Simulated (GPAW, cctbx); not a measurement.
# Structure factors of Cu₃Au by PBE, LDA, RPBE and r²SCAN

Cu₃Au in the cubic space group Pm3̄m, with a = 3.797 Å. The same cell was run with PBE, LDA, RPBE and r²SCAN in GPAW, and the bars show how far three structure factors of the conventional cell lie from those by PBE. The geometry is the one relaxed with PBE. Core electrons are frozen as in free atoms, for r²SCAN as in those by PBE.

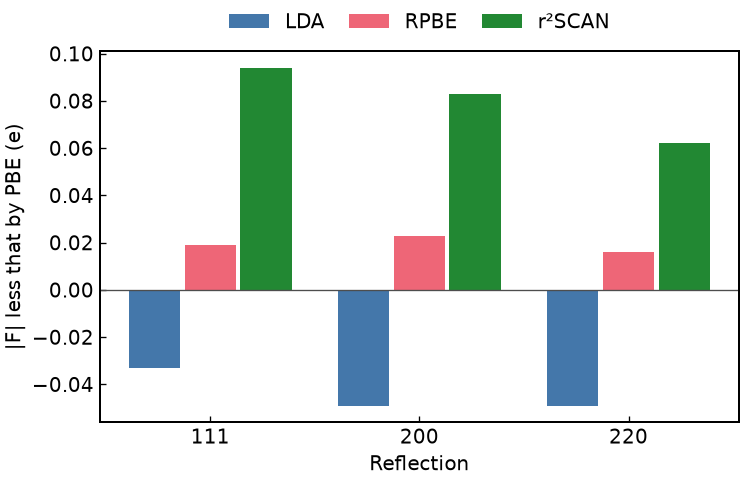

| functional | F(111) (e) | F(200) (e) | F(220) (e) |
| --- | --- | --- | --- |
| PBE | 131.288 | 124.694 | 106.201 |
| LDA | 131.255 | 124.645 | 106.152 |
| RPBE | 131.307 | 124.717 | 106.217 |
| r²SCAN | 131.382 | 124.777 | 106.263 |

The largest difference is 0.094 e, by r²SCAN on 111. For comparison, bonding itself changes |F| of 111 by −0.665 e with PBE, so the choice of functional is a small correction to it.

Unless a measurement is named, the values are calculated.

Measured cost of the runs behind these results (Cu3Au), on shared hosts:

| program | run | level | atoms | k-mesh | cutoff | hardware | runs | wall time |
| --- | --- | --- | --- | --- | --- | --- | --- | --- |
| GPAW | SCF and density | PBE | 4 | 6×6×6 | 450 eV | 4 MPI ranks of Arm Neoverse N1 | 1 | 13 s |
| cctbx | structure factors | – | – | – | – | 1 thread of Arm Neoverse N1 | 4 | 0.37 to 0.49 s each |
| GPAW | SCF and density | LDA | 4 | 6×6×6 | 450 eV | 4 MPI ranks of Arm Neoverse N1 | 1 | 12 s |
| GPAW | SCF and density | RPBE | 4 | 6×6×6 | 450 eV | 4 MPI ranks of Arm Neoverse N1 | 1 | 14 s |
| GPAW | SCF and density | r2SCAN | 4 | 6×6×6 | 450 eV | 4 MPI ranks of Arm Neoverse N1 | 1 | 23 s |

Each time is that of one step. Some steps read the files of earlier runs, which need not all be listed here.
